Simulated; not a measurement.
# Molecular dynamics of SiNH₃F₂ (part 1 of 2)

- system: SiNH₃F₂
- method: RKS PBE0-D4/def2-SVP

One setting was made poor on purpose. It belongs to a series of runs on one base structure; here: dynamics from the start. Figures and captions count atoms from 1; the log counts them from 0 in places.

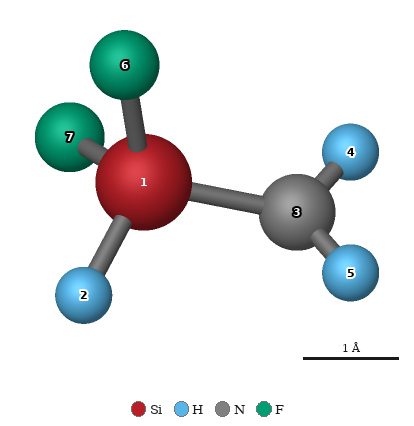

**Figure 1.** The starting structure (ball-and-stick view, seen at a tilt; atoms are numbered from 1 in the order of the input).

Input
```yaml
crystal:
  periodic: [false, false, false]
  atoms:
    - { symbol: Si, position_ang: [0.079742, -0.000363, 0.005325] }
    - { symbol: H, position_ang: [0.033015, 0.330769, 1.442002] }
    - { symbol: "N", position_ang: [1.680585, -0.074634, -0.541755] }
    - { symbol: H, position_ang: [1.933805, -0.431581, -1.455478] }
    - { symbol: H, position_ang: [2.400445, 0.51666, -0.145357] }
    - { symbol: F, position_ang: [-0.842949, 1.073561, -0.777012] }
    - { symbol: F, position_ang: [-0.634143, -1.414414, -0.297925] }
basis:
  gaussian: { orbitals: def2-SVP }
hamiltonian:
  xc: pbe0
  dispersion: d4
md:
  timestep: 2.0
  n_steps: 40
  ensemble: nvt_langevin
  temperature: 1000.0
  initial_velocities: maxwell_boltzmann
  seed: 888711
  friction: 0.01
```

Launched with:
```bash
dft run input.yaml --threads 1 --pin off --max-ram 2048MiB --backend cpu --events-out ev --progress --plain --runs-dir out
```

The program's output
```
Engine: dft, aarch64-unknown-linux-gnu
Functional definition: PBE0
  parameter a = 0.25
  parameter kappa = 0.804
  parameter beta = 0.06672455060314922
  exchange = (1 - a)*pbe_x(kappa = kappa, mu = beta*pi^2/3) + a*exact_x
  correlation = pbe_c(beta = beta)
762 factors; integrals over basis functions are off by at most 5.7e-4 eV
mean field evaluation 1: about -14830.1354 eV, gradient 5.9e1 eV
mean field evaluation 2: about -14825.3805 eV, gradient 7.6e1 eV
mean field evaluation 4: about -14836.1726 eV, gradient 1.1e0 eV
mean field evaluation 8: about -14836.1849 eV, gradient 1.4e-2 eV
mean field -14836.18485690 eV, -545.2197371637 hartree, gradient 2.0e-5 eV, S^2 0.000000; 0 other end points of the search recorded, 0 dependent functions left out
the calculation of the forces begins
reference -14836.18487726 eV, -545.2197379118 hartree; 21, 21 occupied and 54, 54 virtual orbitals, 762 factors
md step     0: t =     0.00 fs  T =   857.1 K  F+E_penalty+E_count = -14836.27619537 eV  E_kin = 0.775560 eV  (23 SCF iters)
these checks for a lower state are left out or cut short: starts, cluster_reference, orbital_swaps, neighbouring_geometries, increment
762 factors; integrals over basis functions are off by at most 5.6e-4 eV
mean field evaluation 16: about -14836.0783 eV, gradient 3.8e-2 eV
mean field -14836.08764665 eV, -545.2161647529 hartree, gradient 5.5e-6 eV, S^2 0.000000; 0 other end points of the search recorded, 0 dependent functions left out
[... from here on the field's lines of each further geometry are left out, up to the last ...]
md step     1: t =     2.00 fs  T =   739.8 K  F+E_penalty+E_count = -14836.17894066 eV  E_kin = 0.669354 eV  (27 SCF iters, 5 dispersion substeps)
md step     2: t =     4.00 fs  T =   627.9 K  F+E_penalty+E_count = -14836.05634151 eV  E_kin = 0.568144 eV  (28 SCF iters, 5 dispersion substeps)
md step     3: t =     6.00 fs  T =   624.3 K  F+E_penalty+E_count = -14835.92833566 eV  E_kin = 0.564879 eV  (27 SCF iters, 5 dispersion substeps)
md step     4: t =     8.00 fs  T =   642.9 K  F+E_penalty+E_count = -14835.94416253 eV  E_kin = 0.581724 eV  (26 SCF iters, 5 dispersion substeps)
md step     5: t =    10.00 fs  T =   625.3 K  F+E_penalty+E_count = -14835.93457804 eV  E_kin = 0.565780 eV  (29 SCF iters, 5 dispersion substeps)
md step     6: t =    12.00 fs  T =   499.5 K  F+E_penalty+E_count = -14835.90647914 eV  E_kin = 0.451917 eV  (26 SCF iters, 5 dispersion substeps)
md step     7: t =    14.00 fs  T =   527.5 K  F+E_penalty+E_count = -14835.85806781 eV  E_kin = 0.477331 eV  (28 SCF iters, 5 dispersion substeps)
md step     8: t =    16.00 fs  T =   508.2 K  F+E_penalty+E_count = -14835.84891063 eV  E_kin = 0.459820 eV  (27 SCF iters, 5 dispersion substeps)
md step     9: t =    18.00 fs  T =   700.5 K  F+E_penalty+E_count = -14835.94992287 eV  E_kin = 0.633864 eV  (28 SCF iters, 5 dispersion substeps)
md step    10: t =    20.00 fs  T =   638.5 K  F+E_penalty+E_count = -14835.97630641 eV  E_kin = 0.577690 eV  (26 SCF iters, 5 dispersion substeps)
md step    11: t =    22.00 fs  T =   553.1 K  F+E_penalty+E_count = -14836.04330869 eV  E_kin = 0.500411 eV  (27 SCF iters, 5 dispersion substeps)
md step    12: t =    24.00 fs  T =   468.7 K  F+E_penalty+E_count = -14835.86694747 eV  E_kin = 0.424065 eV  (27 SCF iters, 5 dispersion substeps)
md step    13: t =    26.00 fs  T =   467.3 K  F+E_penalty+E_count = -14835.90905925 eV  E_kin = 0.422829 eV  (26 SCF iters, 5 dispersion substeps)
md step    14: t =    28.00 fs  T =   454.5 K  F+E_penalty+E_count = -14835.82768905 eV  E_kin = 0.411276 eV  (26 SCF iters, 5 dispersion substeps)
md step    15: t =    30.00 fs  T =   591.2 K  F+E_penalty+E_count = -14835.96003790 eV  E_kin = 0.534895 eV  (27 SCF iters, 5 dispersion substeps)
md step    16: t =    32.00 fs  T =   469.5 K  F+E_penalty+E_count = -14835.94877723 eV  E_kin = 0.424814 eV  (28 SCF iters, 5 dispersion substeps)
md step    17: t =    34.00 fs  T =   532.7 K  F+E_penalty+E_count = -14836.08447506 eV  E_kin = 0.482004 eV  (25 SCF iters, 5 dispersion substeps)
md step    18: t =    36.00 fs  T =   641.5 K  F+E_penalty+E_count = -14836.07587778 eV  E_kin = 0.580470 eV  (27 SCF iters, 5 dispersion substeps)
md step    19: t =    38.00 fs  T =   737.8 K  F+E_penalty+E_count = -14836.14511050 eV  E_kin = 0.667614 eV  (26 SCF iters, 5 dispersion substeps)
md step    20: t =    40.00 fs  T =   645.2 K  F+E_penalty+E_count = -14836.01984428 eV  E_kin = 0.583830 eV  (27 SCF iters, 5 dispersion substeps)
md step    21: t =    42.00 fs  T =   560.3 K  F+E_penalty+E_count = -14836.05929029 eV  E_kin = 0.506997 eV  (27 SCF iters, 5 dispersion substeps)
md step    22: t =    44.00 fs  T =   471.1 K  F+E_penalty+E_count = -14835.91361029 eV  E_kin = 0.426266 eV  (28 SCF iters, 5 dispersion substeps)
md step    23: t =    46.00 fs  T =   384.3 K  F+E_penalty+E_count = -14835.84863481 eV  E_kin = 0.347686 eV  (28 SCF iters, 5 dispersion substeps)
md step    24: t =    48.00 fs  T =   372.4 K  F+E_penalty+E_count = -14835.78553611 eV  E_kin = 0.336971 eV  (28 SCF iters, 5 dispersion substeps)
md step    25: t =    50.00 fs  T =   460.6 K  F+E_penalty+E_count = -14835.79956803 eV  E_kin = 0.416792 eV  (26 SCF iters, 5 dispersion substeps)
md step    26: t =    52.00 fs  T =   595.4 K  F+E_penalty+E_count = -14835.87071747 eV  E_kin = 0.538710 eV  (27 SCF iters, 5 dispersion substeps)
md step    27: t =    54.00 fs  T =   725.9 K  F+E_penalty+E_count = -14835.93395018 eV  E_kin = 0.656843 eV  (27 SCF iters, 5 dispersion substeps)
md step    28: t =    56.00 fs  T =   855.4 K  F+E_penalty+E_count = -14835.99325939 eV  E_kin = 0.773986 eV  (28 SCF iters, 5 dispersion substeps)
md step    29: t =    58.00 fs  T =   757.9 K  F+E_penalty+E_count = -14835.98347941 eV  E_kin = 0.685734 eV  (28 SCF iters, 5 dispersion substeps)
md step    30: t =    60.00 fs  T =   807.3 K  F+E_penalty+E_count = -14835.93472366 eV  E_kin = 0.730469 eV  (27 SCF iters, 5 dispersion substeps)
md step    31: t =    62.00 fs  T =   753.9 K  F+E_penalty+E_count = -14835.83278635 eV  E_kin = 0.682117 eV  (27 SCF iters, 5 dispersion substeps)
md step    32: t =    64.00 fs  T =   758.6 K  F+E_penalty+E_count = -14835.75429834 eV  E_kin = 0.686408 eV  (28 SCF iters, 5 dispersion substeps)
md step    33: t =    66.00 fs  T =   733.5 K  F+E_penalty+E_count = -14835.61110116 eV  E_kin = 0.663693 eV  (27 SCF iters, 5 dispersion substeps)
md step    34: t =    68.00 fs  T =   675.8 K  F+E_penalty+E_count = -14835.57292922 eV  E_kin = 0.611450 eV  (27 SCF iters, 5 dispersion substeps)
md step    35: t =    70.00 fs  T =   762.2 K  F+E_penalty+E_count = -14835.58246858 eV  E_kin = 0.689636 eV  (28 SCF iters, 5 dispersion substeps)
md step    36: t =    72.00 fs  T =   904.3 K  F+E_penalty+E_count = -14835.73709338 eV  E_kin = 0.818255 eV  (25 SCF iters, 5 dispersion substeps)
md step    37: t =    74.00 fs  T =  1062.6 K  F+E_penalty+E_count = -14835.76980061 eV  E_kin = 0.961506 eV  (26 SCF iters, 5 dispersion substeps)
md step    38: t =    76.00 fs  T =  1077.7 K  F+E_penalty+E_count = -14835.84583279 eV  E_kin = 0.975098 eV  (26 SCF iters, 5 dispersion substeps)
md step    39: t =    78.00 fs  T =   986.2 K  F+E_penalty+E_count = -14835.69002783 eV  E_kin = 0.892327 eV  (27 SCF iters, 5 dispersion substeps)
the calculation of the forces begins
reference -14835.46720820 eV, -545.1933640604 hartree; 21, 21 occupied and 54, 54 virtual orbitals, 762 factors
762 factors; integrals over basis functions are off by at most 7.9e-4 eV
mean field -14835.46718699 eV, -545.1933632811 hartree, gradient 7.7e-6 eV, S^2 0.000000; 1 other end points of the search recorded, 0 dependent functions left out
the calculation of the forces begins
reference -14835.46720820 eV, -545.1933640604 hartree; 21, 21 occupied and 54, 54 virtual orbitals, 762 factors
md step    40: t =    80.00 fs  T =   864.0 K  F+E_penalty+E_count = -14835.55831374 eV  E_kin = 0.781778 eV  (26 SCF iters, 5 dispersion substeps)
```

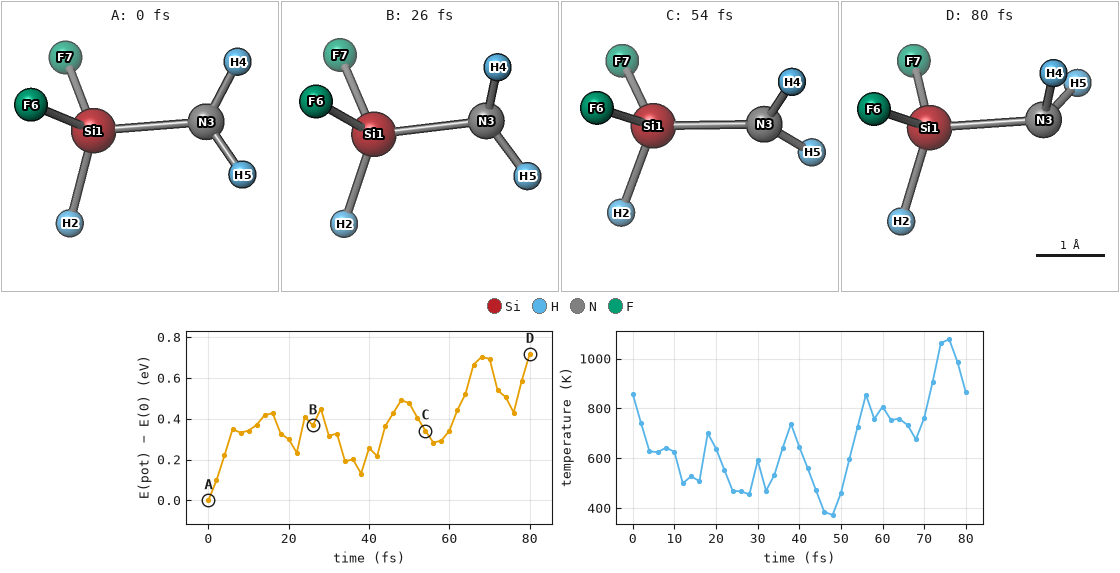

**Figure 2.** Frames of the molecular dynamics (ball-and-stick, seen at a tilt) above the curves, on which the letters mark them. The trajectory kept here has 41 frames over 80 fs. The temperature starts at 857 K, ranges from 372 to 1078 K and averages 725 K over the second half. The potential energy ends 0.718 eV above its first value. After an unweighted best fit of the last frame on the first, the root-mean-square displacement is 0.65 Å, and H5 has moved furthest (1.28 Å).

```
Total energy: -14835.55833495 eV, -545.1967129067 hartree
Atom 0 at    -0.100704    -0.071610    -0.092419 Å, force     0.077852     4.621168    -1.247172 eV/Å
Atom 1 at    -0.814182     0.568700     1.033439 Å, force    -0.179127    -0.433124    -0.012665 eV/Å
Atom 2 at     1.601646     0.108792     0.035027 Å, force     1.635865    -0.332731    -2.598985 eV/Å
Atom 3 at     1.992597     0.308223    -0.945907 Å, force    -0.745624     0.328655     1.741343 eV/Å
Atom 4 at     2.091775    -0.791063     0.184560 Å, force    -0.525618     0.424534     0.512071 eV/Å
Atom 5 at    -0.631911     0.921526    -1.415589 Å, force     0.936456    -2.289788     2.045589 eV/Å
Atom 6 at    -0.305481    -1.611143    -0.173686 Å, force    -1.199804    -2.318714    -0.440182 eV/Å
Dipole moment:     0.256699    -0.256072     0.049681 e Å
```

Trajectory as extended XYZ (Å, eV, eV/Å), 41 frames, from step=0 to step=40
```
7
Properties=species:S:1:pos:R:3:forces:R:3 step=0 time_fs=0.0 energy=-14836.27620 temperature=857.1
Si    0.0797   -0.0004    0.0053    0.0034   0.0005  -0.0119
H     0.0330    0.3308    1.4420    0.0029   0.0029   0.0029
N     1.6806   -0.0746   -0.5418   -0.0006   0.0070   0.0078
H     1.9338   -0.4316   -1.4555   -0.0073   0.0018   0.0011
H     2.4004    0.5167   -0.1454    0.0007  -0.0064   0.0002
F    -0.8429    1.0736   -0.7770    0.0002  -0.0009   0.0003
F    -0.6341   -1.4144   -0.2979    0.0006  -0.0048  -0.0004
7
Properties=species:S:1:pos:R:3:forces:R:3 step=1 time_fs=2.0 energy=-14836.17894 temperature=739.8
Si    0.0821   -0.0078    0.0246   -0.3062   0.7823  -0.8669
H     0.0107    0.2785    1.4569    0.0004   0.1690   0.2233
N     1.6859   -0.0673   -0.5279   -0.5890  -0.5266  -0.7355
H     1.8732   -0.4263   -1.4917    0.2162   0.7285   1.3377
H     2.3532    0.5295   -0.0566    0.3984  -0.0989  -0.4797
F    -0.8517    1.0674   -0.8058    0.5328  -0.5069   0.5973
F    -0.6249   -1.4022   -0.3064   -0.2525  -0.5473  -0.0762
7
Properties=species:S:1:pos:R:3:forces:R:3 step=2 time_fs=4.0 energy=-14836.05634 temperature=627.9
Si    0.0828   -0.0145    0.0441   -0.4088   1.4321  -1.3702
H    -0.0200    0.2392    1.4831    0.0339   0.2420   0.1537
N     1.6918   -0.0617   -0.5166   -0.9953   0.1807   0.9546
H     1.8334   -0.3970   -1.4705    0.7012   0.5209   0.4282
H     2.3241    0.5452    0.0180    0.2383  -0.5087  -1.0931
F    -0.8565    1.0591   -0.8334    0.9041  -0.8304   1.0724
F    -0.6171   -1.3916   -0.3132   -0.4734  -1.0367  -0.1457
7
Properties=species:S:1:pos:R:3:forces:R:3 step=3 time_fs=6.0 energy=-14835.92834 temperature=624.3
Si    0.0802   -0.0194    0.0637   -0.3197   1.9001  -1.8714
H    -0.0487    0.2112    1.5060    0.0523   0.2900   0.1005
N     1.6976   -0.0556   -0.5031   -1.9432   0.7652   3.4741
H     1.8313   -0.3540   -1.4152    1.0959  -0.3078  -2.1348
H     2.3088    0.5484    0.0367    0.5893  -0.2090  -0.8532
F    -0.8578    1.0492   -0.8617    1.1512  -1.0300   1.4662
F    -0.6099   -1.3833   -0.3220   -0.6257  -1.4086  -0.1815
7
Properties=species:S:1:pos:R:3:forces:R:3 step=4 time_fs=8.0 energy=-14835.94416 temperature=642.9
Si    0.0760   -0.0216    0.0809   -0.2490   2.1366  -2.4706
H    -0.0859    0.2016    1.5162    0.0717   0.3102   0.1789
N     1.7007   -0.0454   -0.4829   -2.5319  -0.8888   0.5748
H     1.8772   -0.3179   -1.4354    0.4568   0.1992  -0.1903
H     2.3172    0.5300    0.0130    1.6198   0.9346   0.3174
F    -0.8564    1.0365   -0.8901    1.2827  -1.1161   1.7462
F    -0.6053   -1.3776   -0.3336   -0.6501  -1.5756  -0.1564
7
Properties=species:S:1:pos:R:3:forces:R:3 step=5 time_fs=10.0 energy=-14835.93458 temperature=625.3
Si    0.0736   -0.0202    0.0926   -0.3688   2.1466  -2.7255
H    -0.1424    0.2097    1.5270    0.1767   0.2620   0.0353
N     1.7001   -0.0379   -0.4655   -0.3753  -0.3672  -0.8769
H     1.9517   -0.2663   -1.4704   -0.5174   0.4845   1.8458
H     2.3862    0.5283    0.0089    0.3291   0.0820  -0.0794
F    -0.8526    1.0185   -0.9147    1.3136  -1.0559   1.8681
F    -0.6039   -1.3741   -0.3436   -0.5580  -1.5520  -0.0672
7
Properties=species:S:1:pos:R:3:forces:R:3 step=6 time_fs=12.0 energy=-14835.90648 temperature=499.5
Si    0.0727   -0.0159    0.0996   -0.5196   2.0006  -2.5234
H    -0.1968    0.2236    1.5461    0.3342   0.1658  -0.3688
N     1.7018   -0.0311   -0.4509    0.9058   0.3740  -0.4548
H     2.0082   -0.1981   -1.4466   -0.9658   0.1135   1.4726
H     2.4513    0.5131   -0.0031   -0.6075  -0.3367  -0.0239
F    -0.8451    0.9975   -0.9322    1.2653  -0.8703   1.8490
F    -0.6044   -1.3707   -0.3521   -0.4123  -1.4468   0.0493
7
Properties=species:S:1:pos:R:3:forces:R:3 step=7 time_fs=14.0 energy=-14835.85807 temperature=527.5
Si    0.0701   -0.0101    0.1024   -0.3871   1.7322  -2.2340
H    -0.2321    0.2487    1.5609    0.4470   0.0482  -0.7176
N     1.7092   -0.0216   -0.4389   -0.6327   0.3388   1.8973
H     2.0277   -0.1190   -1.3647   -0.3650  -0.5505  -1.8050
H     2.4724    0.4778   -0.0210    0.0778   0.3235   0.9726
F    -0.8325    0.9762   -0.9441    1.1177  -0.5795   1.6933
F    -0.6076   -1.3670   -0.3622   -0.2577  -1.3127   0.1935
7
Properties=species:S:1:pos:R:3:forces:R:3 step=8 time_fs=16.0 energy=-14835.84891 temperature=508.2
Si    0.0662   -0.0042    0.1019   -0.1382   1.3570  -2.0465
H    -0.2536    0.2770    1.5551    0.4654  -0.0327  -0.7428
N     1.7155   -0.0110   -0.4222   -0.7770   0.2795   2.1628
H     2.0379   -0.0440   -1.3449   -0.3295  -0.5069  -2.2305
H     2.4864    0.4646    0.0079    0.0660   0.2991   1.1410
F    -0.8148    0.9562   -0.9518    0.8499  -0.1995   1.3889
F    -0.6111   -1.3644   -0.3725   -0.1365  -1.1965   0.3271
7
Properties=species:S:1:pos:R:3:forces:R:3 step=9 time_fs=18.0 energy=-14835.94992 temperature=700.5
Si    0.0638    0.0047    0.0988    0.0435   0.6413  -2.0547
H    -0.2674    0.3059    1.5212    0.3750  -0.0242  -0.3248
N     1.7184    0.0029   -0.3997    1.1885   0.7535  -0.4851
H     2.0316    0.0132   -1.4097   -1.1140  -0.2498   1.4232
H     2.5018    0.4701    0.0926   -0.9866  -0.4607   0.0509
F    -0.7947    0.9366   -0.9560    0.4648   0.2856   0.9075
F    -0.6137   -1.3655   -0.3815    0.0288  -0.9459   0.4831
7
Properties=species:S:1:pos:R:3:forces:R:3 step=10 time_fs=20.0 energy=-14835.97631 temperature=638.5
Si    0.0630    0.0157    0.0913    0.3764  -0.3086  -1.8968
H    -0.2795    0.3462    1.4793    0.2660  -0.0059   0.1496
N     1.7247    0.0174   -0.3804    0.7035   0.6223  -1.0004
H     1.9938    0.0552   -1.4230   -0.8036  -0.1511   2.2844
H     2.4759    0.4525    0.1816   -0.7199  -0.4141  -0.3977
F    -0.7729    0.9183   -0.9579   -0.0293   0.8888   0.2138
F    -0.6146   -1.3690   -0.3898    0.2069  -0.6314   0.6471
7
Properties=species:S:1:pos:R:3:forces:R:3 step=11 time_fs=22.0 energy=-14836.04331 temperature=553.1
Si    0.0628    0.0253    0.0798    0.7873  -1.2314  -1.3714
H    -0.2922    0.3822    1.4437    0.1904   0.0030   0.4551
N     1.7321    0.0301   -0.3647   -1.5380  -0.1590   0.4516
H     1.9427    0.0891   -1.3551    0.1758   0.0216   0.0951
H     2.4214    0.4157    0.2462    0.6140   0.2385   0.2026
F    -0.7521    0.9041   -0.9599   -0.5568   1.5135  -0.5807
F    -0.6130   -1.3738   -0.3952    0.3273  -0.3863   0.7477
7
Properties=species:S:1:pos:R:3:forces:R:3 step=12 time_fs=24.0 energy=-14835.86695 temperature=468.7
Si    0.0615    0.0353    0.0663    1.0753  -2.1752  -0.6018
H    -0.3041    0.4068    1.4157    0.1330   0.0181   0.6328
N     1.7340    0.0424   -0.3486   -2.8219  -0.6555   3.3847
H     1.8989    0.1205   -1.2847    1.1672   0.3769  -3.1549
H     2.3817    0.3912    0.3114    1.0992   0.4255   0.3281
F    -0.7357    0.8944   -0.9633   -1.0907   2.1066  -1.3945
F    -0.6112   -1.3816   -0.3960    0.4379  -0.0964   0.8056
```

Timing: the PBE0-D4/def2-SVP dynamics run behind this (7 atoms in its input) took 74 s (wall time) on one thread of Arm Neoverse V2, with a peak memory of 0.14 GiB. The host was shared, so the time is rough. The program was a development build.
